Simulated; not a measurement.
# Zn/BN/Cu, plane by plane

A film of BN between Zn and Cu, with empty space beyond the electrodes. The atoms were relaxed with PBE.

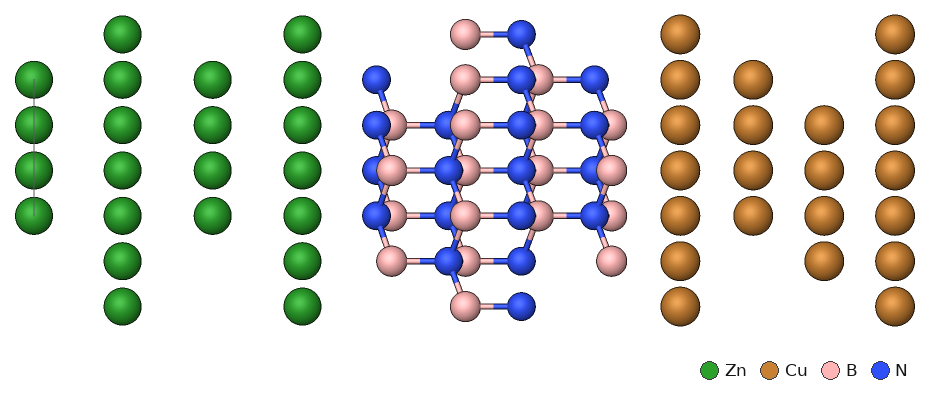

BN has the zinc-blende structure here. Left to right the picture shows four planes of Zn, eight planes that each hold B or N, and four planes of Cu. From its first to its last plane the BN film measures 6.77 Å. Next to it the electrodes' nearest planes stand 2.13 Å away on the left and 1.98 Å on the right. To share one net in the plane, the materials are stretched (+) or compressed (−) along the interface: Zn by −1.8 %, BN by +1.8 % and Cu by +1.8 %.

| plane | atoms | distance to the next (Å) |
| --- | --- | --- |
| 1 | 1 Zn | 2.55 |
| 2 | 1 Zn | 2.59 |
| 3 | 1 Zn | 2.59 |
| 4 | 1 Zn | 2.13 |
| 5 | 1 N | 0.44 |
| 6 | 1 B | 1.64 |
| 7 | 1 N | 0.48 |
| 8 | 1 B | 1.61 |
| 9 | 1 N | 0.49 |
| 10 | 1 B | 1.62 |
| 11 | 1 N | 0.50 |
| 12 | 1 B | 1.98 |
| 13 | 1 Cu | 2.10 |
| 14 | 1 Cu | 2.05 |
| 15 | 1 Cu | 2.04 |
| 16 | 1 Cu |  |

The run (relaxation of atoms, PBE, ZnCuBN, 16 atoms, k-mesh 12×12×1, cutoff 420 eV) took 92 s on 4 threads of Arm Neoverse V2, shared host.
